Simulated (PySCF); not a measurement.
Saddle-point search of Sn2H6 (part 1 of 2)

Sn2H6, computed with HF/def2-SVP, RHF, core potentials def2-svp (PySCF 2.14.0).

Figures and captions count atoms from 1; the log counts them from 0 in places.

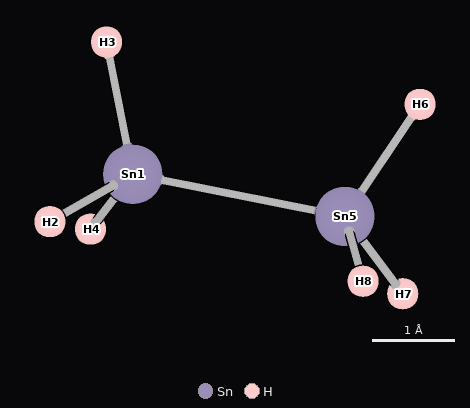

**Figure 1.** The input geometry (ball-and-stick view, seen at a tilt; atoms are numbered from 1 in the order of the input). Sticks mark near contacts. Bond lengths as drawn: H–Sn 1.66 Å and Sn–Sn 2.71 Å.

## Key numbers

| quantity | value |
| --- | --- |
| outcome | converged |
| total energy | −430.144515 hartree |
| basis functions | 82 |
| HOMO | −9.83 eV |
| LUMO | 2.63 eV |
| dipole moment | 0.00 D |
| hardware | 1 thread of Intel Xeon @ 2.50GHz (Skylake/Cascade Lake), 189 GiB of memory available, shared host |
| wall time | 2.3 min |
| peak memory | 0.67 GiB |

## Input file (calc.py)
```python
from pyscf import gto
from pyscf.geomopt.geometric_solver import kernel as optimise

mol = gto.M(
    atom=[
    ('Sn', (-0.845990, 0.790250, -0.706020)),
    ('H', (-1.337087, 2.131870, 0.146367)),
    ('H', (-0.167821, 1.365082, -2.112220)),
    ('H', (-2.238714, 0.000953, -1.158770)),
    ('Sn', (0.845930, -0.790480, 0.705910)),
    ('H', (2.315230, -0.995890, -0.046940)),
    ('H', (0.241940, -2.320380, 0.955170)),
    ('H', (1.186840, -0.181460, 2.216070)),
],
    verbose=3,
    ecp={'Sn': 'def2-svp'},
    max_memory=1860,
    charge=0,
    basis='def2-svp',
)

calc0 = mol.RHF()
calc0 = calc0.density_fit(auxbasis='def2-universal-jkfit')
converged, mol_eq = optimise(calc0, maxsteps=60, transition=True, hessian=True)
print('converged:', converged)
print(mol_eq.tostring())

calc0.reset(mol_eq)
mol = mol_eq
calc0.kernel()
energy = calc0.e_tot
print('E(%s) = %.9f' % ('HF', energy))
```

Launch command:
```bash
OMP_NUM_THREADS=1 python calc.py
```

## Log
```
converged SCF energy = -430.13750475526

#|     Arguments passed to driver run_optimizer():      |#
customengine              <pyscf.geomopt.geometric_solver.PySCFEngine object>
maxiter                   60
transition                True
----------------------------------------------------------
 Transition state optimization requested.
Custom engine selected.
Requested bond order-based connectivity but it is not available in the current engine
Bonds will be generated from interatomic distances less than 1.20 times sum of covalent radii
24 internal coordinates being used (instead of 24 Cartesians)
Internal coordinate system (atoms numbered from 1):
Distance 1-2
Distance 1-3
Distance 1-4
Distance 1-5
Distance 5-6
Distance 5-7
Distance 5-8
Angle 2-1-3
Angle 2-1-4
Angle 2-1-5
Angle 3-1-4
Angle 3-1-5
Angle 4-1-5
Angle 1-5-6
Angle 1-5-7
Angle 1-5-8
Angle 6-5-7
Angle 6-5-8
Angle 7-5-8
Dihedral 2-1-5-6
Dihedral 2-1-5-7
Dihedral 2-1-5-8
Dihedral 3-1-5-6
Dihedral 3-1-5-7
Dihedral 3-1-5-8
Dihedral 4-1-5-6
Dihedral 4-1-5-7
Dihedral 4-1-5-8
Translation-X 1-8
Translation-Y 1-8
Translation-Z 1-8
Rotation-A 1-8
Rotation-B 1-8
Rotation-C 1-8
<class 'geometric.internal.Distance'> : 7
<class 'geometric.internal.Angle'> : 12
<class 'geometric.internal.Dihedral'> : 9
<class 'geometric.internal.TranslationX'> : 1
<class 'geometric.internal.TranslationY'> : 1
<class 'geometric.internal.TranslationZ'> : 1
<class 'geometric.internal.RotationA'> : 1
<class 'geometric.internal.RotationB'> : 1
<class 'geometric.internal.RotationC'> : 1
> ===== Optimization Info: ====
> Job type: Transition state optimization
> Maximum number of optimization cycles: 60
> Initial / maximum trust radius (Angstrom): 0.010 / 0.030
> Convergence Criteria:
> Will converge when all 5 criteria are reached:
>  |Delta-E| < 1.00e-06
>  RMS-Grad  < 3.00e-04
>  Max-Grad  < 4.50e-04
>  RMS-Disp  < 1.20e-03
>  Max-Disp  < 1.80e-03
> === End Optimization Info ===

Geometry optimization cycle 1
Cartesian coordinates (Angstrom)
 Atom        New coordinates             dX        dY        dZ
  Sn  -0.845990   0.790250  -0.706020    0.000000  0.000000  0.000000
   H  -1.337087   2.131870   0.146367    0.000000  0.000000  0.000000
   H  -0.167821   1.365082  -2.112220    0.000000  0.000000  0.000000
   H  -2.238714   0.000953  -1.158770    0.000000 -0.000000  0.000000
  Sn   0.845930  -0.790480   0.705910   -0.000000  0.000000  0.000000
   H   2.315230  -0.995890  -0.046940    0.000000  0.000000  0.000000
   H   0.241940  -2.320380   0.955170    0.000000  0.000000  0.000000
   H   1.186840  -0.181460   2.216070    0.000000  0.000000  0.000000

WARN: Mole.unit (angstrom) is changed to Bohr

converged SCF energy = -430.13750475526
--------------- DFRHF_Scanner gradients ---------------
         x                y                z
0 Sn     0.0044779783    -0.0041955309     0.0037522630
1 H     0.0031043131    -0.0120229260    -0.0104922137
2 H    -0.0089963919    -0.0040933580     0.0128978854
3 H     0.0124261391     0.0100272981     0.0030434746
4 Sn    -0.0045003336     0.0041729970    -0.0037422790
5 H    -0.0132068390     0.0002739115     0.0094470598
6 H     0.0082498770     0.0139901706    -0.0009335326
7 H    -0.0015547430    -0.0081525623    -0.0139726577
----------------------------------------------
cycle 1: E = -430.137504755  dE = -430.138  norm(grad) = 0.0410909
>> Using Hessian data provided via params...
>> Initial Cartesian Hessian Eigenvalues
Hessian Eigenvalues:  -5.717e-03 -5.477e-03 -2.172e-03 -2.171e-03 -2.554e-04 -2.526e-04 -9.296e-09
-1.042e-09 -2.751e-11  1.748e-02  1.748e-02  1.845e-02    .....    4.114e-01  4.117e-01  4.118e-01

== Summary of harmonic free energy analysis ==
Note: Rotational symmetry is set to 1 regardless of true symmetry
3 Imaginary Frequencies (cm^-1): 387.129i 73.100i 72.698i
Note: Free energy does not include contribution from imaginary mode(s)

Free energy contributions calculated at @ 300.00 K:
Zero-point vibrational energy:                                   26.5588 kcal/mol
H   (Trans + Rot + Vib = Tot):   1.4904 +   0.8942 +   1.1692 =   3.5538 kcal/mol
S   (Trans + Rot + Vib = Tot):  42.4273 +  26.4713 +   5.9114 =  74.8100 cal/mol/K
TS  (Trans + Rot + Vib = Tot):  12.7282 +   7.9414 +   1.7734 =  22.4430 kcal/mol

Ground State Electronic Energy    : E0                        =  -430.13750476 au (   -269915.3594 kcal/mol)
Free Energy Correction (Harmonic) : ZPVE + [H-TS]_T,R,V       =     0.01222228 au (         7.6696 kcal/mol)
Gibbs Free Energy (Harmonic)      : E0 + ZPVE + [H-TS]_T,R,V  =  -430.12528247 au (   -269907.6898 kcal/mol)

Step    0 : Gradient = 1.453e-02/1.627e-02 (rms/max) Energy = -430.1375047553
Hessian Eigenvalues:  -3.357e-04 -7.098e-08 -2.152e-08 -1.065e-08 -6.411e-09  3.316e-09  1.882e-08
 2.836e-02  2.837e-02  3.677e-02  3.678e-02  6.574e-02    .....    1.824e-01  1.876e-01  1.883e-01

Geometry optimization cycle 2
Cartesian coordinates (Angstrom)
 Atom        New coordinates             dX        dY        dZ
  Sn  -0.848597   0.792689  -0.708206   -0.002607  0.002439 -0.002186
   H  -1.332252   2.142182   0.149683    0.004835  0.010312  0.003316
   H  -0.165127   1.360653  -2.122902    0.002694 -0.004429 -0.010682
   H  -2.248646  -0.002697  -1.153424   -0.009932 -0.003650  0.005346
  Sn   0.848543  -0.792911   0.708094    0.002613 -0.002431  0.002184
   H   2.324937  -0.989314  -0.048758    0.009707  0.006576 -0.001818
   H   0.240312  -2.330142   0.948638   -0.001628 -0.009762 -0.006532
   H   1.181159  -0.180513   2.226443   -0.005681  0.000947  0.010373
converged SCF energy = -430.139131627956
--------------- DFRHF_Scanner gradients ---------------
         x                y                z
0 Sn     0.0048681371    -0.0045602635     0.0040768166
1 H     0.0024565232    -0.0101207164    -0.0089765549
2 H    -0.0077275796    -0.0033009556     0.0108746601
3 H     0.0104499189     0.0085986333     0.0024201794
4 Sn    -0.0048878317     0.0045391188    -0.0040687811
5 H    -0.0111065383     0.0000617904     0.0080812591
6 H     0.0070895029     0.0117749534    -0.0006298016
7 H    -0.0011421326    -0.0069925605    -0.0117777777
----------------------------------------------
cycle 2: E = -430.139131628  dE = -0.00162687  norm(grad) = 0.0354395
Step    1 : Displace = 1.048e-02/1.187e-02 (rms/max) Trust = 1.000e-02 (=) Grad = 1.253e-02/1.376e-02 (rms/max) E (change) = -430.1391316280 (-1.627e-03) Quality = 0.999
Hessian Eigenvalues:  -1.009e-04 -7.098e-08 -2.152e-08 -1.065e-08 -6.411e-09  3.316e-09  1.882e-08
 2.836e-02  2.837e-02  3.677e-02  3.678e-02  6.574e-02    .....    1.824e-01  1.864e-01  1.876e-01

Geometry optimization cycle 3
Cartesian coordinates (Angstrom)
 Atom        New coordinates             dX        dY        dZ
  Sn  -0.852169   0.796028  -0.711200   -0.003572  0.003339 -0.002993
   H  -1.343160   2.143713   0.161913   -0.010909  0.001531  0.012230
   H  -0.154090   1.372584  -2.125401    0.011037  0.011931 -0.002498
   H  -2.251308  -0.013810  -1.165285   -0.002662 -0.011113 -0.011860
  Sn   0.852119  -0.796241   0.711086    0.003576 -0.003330  0.002992
   H   2.329166  -0.998604  -0.061649    0.004230 -0.009290 -0.012891
   H   0.228740  -2.335544   0.959035   -0.011572 -0.005402  0.010397
   H   1.191030  -0.168182   2.231070    0.009871  0.012331  0.004627
converged SCF energy = -430.140848443929
--------------- DFRHF_Scanner gradients ---------------
         x                y                z
0 Sn     0.0050968573    -0.0047740449     0.0042659609
1 H     0.0018652295    -0.0077828018    -0.0072028199
2 H    -0.0062397650    -0.0025386768     0.0083926617
3 H     0.0080397341     0.0069121650     0.0018655772
4 Sn    -0.0051134363     0.0047548383    -0.0042600861
5 H    -0.0085638695    -0.0000063832     0.0065086402
6 H     0.0057472123     0.0091021262    -0.0004577463
7 H    -0.0008319626    -0.0056672228    -0.0091121877
----------------------------------------------
cycle 3: E = -430.140848444  dE = -0.00171682  norm(grad) = 0.0287949
Step    2 : Displace = 1.454e-02/1.647e-02 (rms/max) Trust = 1.414e-02 (+) Grad = 1.018e-02/1.077e-02 (rms/max) E (change) = -430.1408484439 (-1.717e-03) Quality = 0.997
Hessian Eigenvalues:  -7.098e-08 -2.152e-08 -1.065e-08 -6.411e-09  3.316e-09  1.882e-08  3.188e-04
 2.836e-02  2.837e-02  3.677e-02  3.678e-02  6.574e-02    .....    1.824e-01  1.824e-01  1.876e-01

Geometry optimization cycle 4
Cartesian coordinates (Angstrom)
 Atom        New coordinates             dX        dY        dZ
  Sn  -0.849905   0.792896  -0.705167    0.002264 -0.003132  0.006032
   H  -1.334669   2.146483   0.191450    0.008492  0.002771  0.029537
   H  -0.131398   1.366360  -2.128555    0.022692 -0.006224 -0.003154
   H  -2.255469  -0.040276  -1.153834   -0.004161 -0.026466  0.011451
  Sn   0.873249  -0.814735   0.728801    0.021130 -0.018495  0.017715
   H   2.356949  -1.007221  -0.066651    0.027783 -0.008617 -0.005002
   H   0.229535  -2.363479   0.969770    0.000795 -0.027935  0.010735
   H   1.205541  -0.166716   2.258763    0.014510  0.001466  0.027693
converged SCF energy = -430.143197465157
--------------- DFRHF_Scanner gradients ---------------
         x                y                z
0 Sn     0.0044786023    -0.0041901763     0.0037357751
1 H     0.0008223086    -0.0039396694    -0.0039314352
2 H    -0.0034411367    -0.0011900932     0.0042843089
3 H     0.0040664495     0.0037924680     0.0008489310
4 Sn    -0.0044901318     0.0041750148    -0.0037334124
5 H    -0.0043401510    -0.0001532447     0.0035677484
6 H     0.0031875603     0.0046392404    -0.0001115691
7 H    -0.0002835012    -0.0031335396    -0.0046603466
----------------------------------------------
cycle 4: E = -430.143197465  dE = -0.00234902  norm(grad) = 0.0171146
Step    3 : Displace = 1.956e-02/2.122e-02 (rms/max) Trust = 2.000e-02 (+) Grad = 6.051e-03/7.181e-03 (rms/max) E (change) = -430.1431974652 (-2.349e-03) Quality = 0.990
Hessian Eigenvalues:  -2.157e-08 -1.065e-08 -6.476e-09  3.316e-09  1.868e-08  2.087e-04  3.654e-04
 2.836e-02  2.837e-02  3.677e-02  3.678e-02  6.574e-02    .....    1.824e-01  1.824e-01  1.876e-01

Geometry optimization cycle 5
Cartesian coordinates (Angstrom)
 Atom        New coordinates             dX        dY        dZ
  Sn  -1.023955   1.118338  -0.285072   -0.174050  0.325442  0.420095
   H  -1.406814   2.385687   0.798202   -0.072145  0.239204  0.606752
   H  -0.384636   1.806148  -1.714907   -0.253238  0.439788  0.413648
   H  -2.469237   0.294227  -0.682861   -0.213768  0.334503  0.470973
  Sn   0.830375  -0.645805   0.875966   -0.042874  0.168930  0.147165
   H   2.242393  -0.750224  -0.084003   -0.114555  0.256997 -0.017352
   H   0.159597  -2.212801   1.020217   -0.069938  0.150678  0.050447
   H   1.277991  -0.105397   2.436042    0.072450  0.061320  0.177279
converged SCF energy = -430.144499129048
--------------- DFRHF_Scanner gradients ---------------
         x                y                z
0 Sn     0.0008047486    -0.0007672918     0.0005040352
1 H     0.0000922148    -0.0002307844    -0.0001791078
2 H    -0.0000948410    -0.0001431973     0.0002533651
3 H     0.0002645431     0.0001265200     0.0000896846
4 Sn    -0.0008062901     0.0007656114    -0.0005039998
5 H    -0.0002580235     0.0000431263     0.0001587047
6 H     0.0001009109     0.0002863903    -0.0000457384
7 H    -0.0001032627    -0.0000803744    -0.0002769435
----------------------------------------------
cycle 5: E = -430.144499129  dE = -0.00130166  norm(grad) = 0.00188255
Step    4 : Displace = 2.676e-02/2.707e-02 (rms/max) Trust = 2.828e-02 (+) Grad = 6.656e-04/1.221e-03 (rms/max) E (change) = -430.1444991290 (-1.302e-03) Quality = 0.948
Hessian Eigenvalues:  -1.065e-08 -6.627e-09  3.282e-09  1.839e-08  1.546e-04  2.101e-04  3.656e-04
 2.836e-02  2.837e-02  3.677e-02  3.678e-02  6.574e-02    .....    1.824e-01  1.824e-01  1.876e-01

Geometry optimization cycle 6
Cartesian coordinates (Angstrom)
 Atom        New coordinates             dX        dY        dZ
  Sn  -1.212912   1.048868  -0.201271   -0.188957 -0.069470  0.083802
   H  -1.761016   2.312271   0.815389   -0.354202 -0.073415  0.017187
   H  -0.626854   1.740746  -1.653181   -0.242217 -0.065402  0.061726
   H  -2.546737   0.045731  -0.581838   -0.077501 -0.248496  0.101022
  Sn   0.813308  -0.439893   1.074324   -0.017067  0.205912  0.198358
   H   2.232224  -0.467118   0.117171   -0.010170  0.283106  0.201175
   H   0.303425  -2.054023   1.328896    0.143827  0.158777  0.308679
   H   1.200156   0.249328   2.592721   -0.077835  0.354725  0.156679
converged SCF energy = -430.14452069198
--------------- DFRHF_Scanner gradients ---------------
         x                y                z
0 Sn     0.0002144107    -0.0001575847     0.0001352807
1 H    -0.0000067443     0.0000452164     0.0000094538
2 H    -0.0000007831     0.0000052121    -0.0000462984
3 H    -0.0000449515    -0.0000117787     0.0000036913
4 Sn    -0.0002144429     0.0001574548    -0.0001352559
5 H     0.0000451630     0.0000094798    -0.0000068084
6 H     0.0000042819    -0.0000459996    -0.0000065402
7 H     0.0000030662    -0.0000020000     0.0000464771
----------------------------------------------
cycle 6: E = -430.144520692  dE = -2.15629e-05  norm(grad) = 0.000437296
Step    5 : Displace = 2.300e-02/2.644e-02 (rms/max) Trust = 3.000e-02 (+) Grad = 1.546e-04/2.985e-04 (rms/max) E (change) = -430.1445206920 (-2.156e-05) Quality = 0.775
Hessian Eigenvalues:  -8.101e-06 -6.627e-09  3.540e-09  1.843e-08  1.493e-04  2.165e-04  3.655e-04
 2.836e-02  2.837e-02  3.677e-02  3.678e-02  6.574e-02    .....    1.824e-01  1.824e-01  1.876e-01

Geometry optimization cycle 7
Cartesian coordinates (Angstrom)
 Atom        New coordinates             dX        dY        dZ
  Sn  -1.002151   1.214474  -0.208080    0.210761  0.165607 -0.006809
   H  -1.324922   2.442565   0.939955    0.436094  0.130294  0.124565
   H  -0.364025   1.947754  -1.617146    0.262829  0.207008  0.036036
   H  -2.481509   0.456595  -0.617335    0.065228  0.410864 -0.035497
  Sn   0.817594  -0.666995   0.839799    0.004285 -0.227102 -0.234525
   H   2.198703  -0.791100  -0.163946   -0.033520 -0.323982 -0.281117
   H   0.089027  -2.212261   0.948031   -0.214398 -0.158238 -0.380865
   H   1.329060  -0.201107   2.405596    0.128904 -0.450434 -0.187125
converged SCF energy = -430.144518187571
--------------- DFRHF_Scanner gradients ---------------
         x                y                z
0 Sn     0.0002035848    -0.0002106408     0.0001175333
1 H    -0.0000082352     0.0000537543     0.0000223215
2 H     0.0000025818     0.0000210590    -0.0000547331
3 H    -0.0000577980    -0.0000090770    -0.0000042591
4 Sn    -0.0002036046     0.0002105366    -0.0001175064
5 H     0.0000564326    -0.0000033529    -0.0000157422
6 H    -0.0000066808    -0.0000581900    -0.0000044799
7 H     0.0000137193    -0.0000040893     0.0000568660
----------------------------------------------
cycle 7: E = -430.144518188  dE = 2.50441e-06  norm(grad) = 0.000468929
Step    6 : Displace = 1.125e-02/1.299e-02 (rms/max) Trust = 3.000e-02 (=) Grad = 1.658e-04/3.156e-04 (rms/max) E (change) = -430.1445181876 (+2.504e-06) Quality = 0.427
Poor-quality step dominated by net translation/rotation detected; will project out net forces and torques past this point.
Hessian Eigenvalues:  -2.379e-06 -5.387e-09  1.504e-08  4.382e-08  1.462e-04  2.102e-04  3.600e-04
 2.836e-02  2.837e-02  3.677e-02  3.678e-02  6.574e-02    .....    1.824e-01  1.824e-01  1.876e-01

Geometry optimization cycle 8
Cartesian coordinates (Angstrom)
 Atom        New coordinates             dX        dY        dZ
  Sn  -0.990881   1.223916  -0.207664    0.011270  0.009441  0.000415
   H  -1.308461   2.443410   0.950709    0.016461  0.000845  0.010755
   H  -0.345538   1.965516  -1.608883    0.018487  0.017762  0.008262
   H  -2.473493   0.477858  -0.626131    0.008016  0.021263 -0.008796
  Sn   0.816715  -0.677886   0.827434   -0.000879 -0.010891 -0.012365
   H   2.192771  -0.810231  -0.181925   -0.005932 -0.019131 -0.017979
   H   0.074662  -2.216758   0.932710   -0.014365 -0.004497 -0.015321
   H   1.337564  -0.221703   2.392832    0.008503 -0.020597 -0.012765
converged SCF energy = -430.144519740141
--------------- DFRHF_Scanner gradients ---------------
         x                y                z
0 Sn     0.0000483457    -0.0000508756     0.0000276857
1 H     0.0000103427     0.0000189110     0.0000036470
2 H    -0.0000016145    -0.0000059116    -0.0000209652
3 H    -0.0000179057    -0.0000033685     0.0000120835
4 Sn    -0.0000483070     0.0000508831    -0.0000277356
5 H     0.0000188261     0.0000111079     0.0000005027
6 H    -0.0000010278    -0.0000161349    -0.0000147671
7 H    -0.0000086594    -0.0000046115     0.0000195490
----------------------------------------------
cycle 8: E = -430.14451974  dE = -1.55257e-06  norm(grad) = 0.000119386
Step    7 : Displace = 5.685e-03/6.557e-03 (rms/max) Trust = 5.623e-03 (-) Grad = 4.221e-05/7.545e-05 (rms/max) E (change) = -430.1445197401 (-1.553e-06) Quality = 0.780
Hessian Eigenvalues:  -9.395e-05 -5.357e-09  1.504e-08  4.303e-08  1.338e-04  2.126e-04  3.338e-04
 2.836e-02  2.837e-02  3.677e-02  3.678e-02  6.574e-02    .....    1.824e-01  1.824e-01  1.876e-01
```
